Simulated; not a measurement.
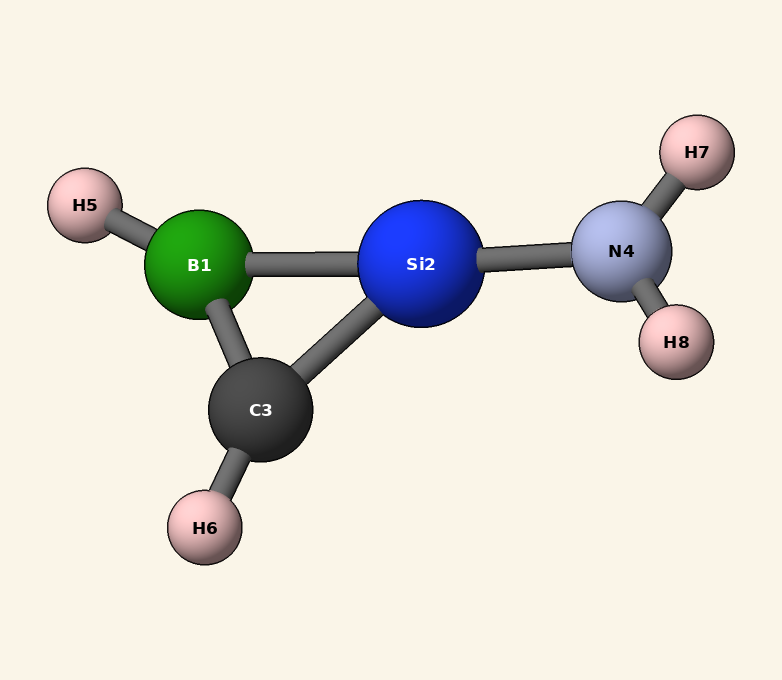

The questions are on Mulliken charges. Computed geometry: PBE0-D4/def2-TZVP optimisation. No frequency run is at hand to confirm it as a minimum. Method: RKS PBE0-D4/def2-TZVP.

### Which atom carries the highest charge (most positive or least negative)?

H7, H8 (0.26 e).

### And the lowest?

N4 (−0.64 e).

List the Mulliken charges.

```
atom  value (e)
  B1      −0.01
 Si2       0.23
  C3      −0.26
  N4      −0.64
  H5       0.04
  H6       0.13
  H7       0.26
  H8       0.26
```

Mulliken values depend strongly on the basis set and can even reverse the polarity of a bond.

Time and hardware: the PBE0-D4/def2-TZVP run behind this (8 atoms in its input) took 27 s of wall time on 2 threads of Arm Neoverse V1. The host was shared, so the time is rough. The program was a development build.
